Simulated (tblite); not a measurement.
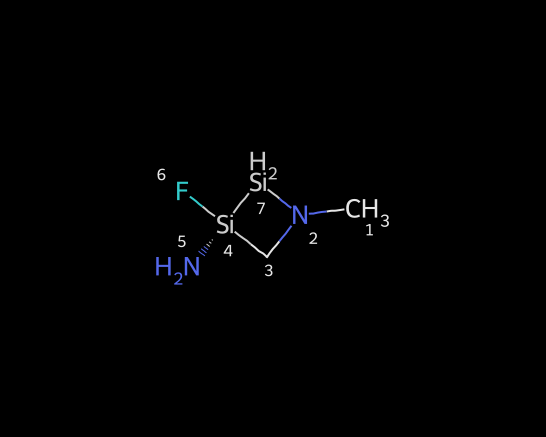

Skeletal drawing with numbered atoms; wedges and dashes mark any stereocentres. The configuration is that of a computed structure (GFN2-xTB).

Give the R/S and E/Z labels.

Si4: R.

Write the isomeric SMILES.

CN1C[Si@@](N)(F)[SiH2]1

Cost: the GFN2-xTB harmonic vibrations run behind this (16 atoms in its input) took 1 s of wall time on one thread of Arm Neoverse N1, with a peak memory of 0.18 GiB. The host was shared with other jobs, which can slow a run.
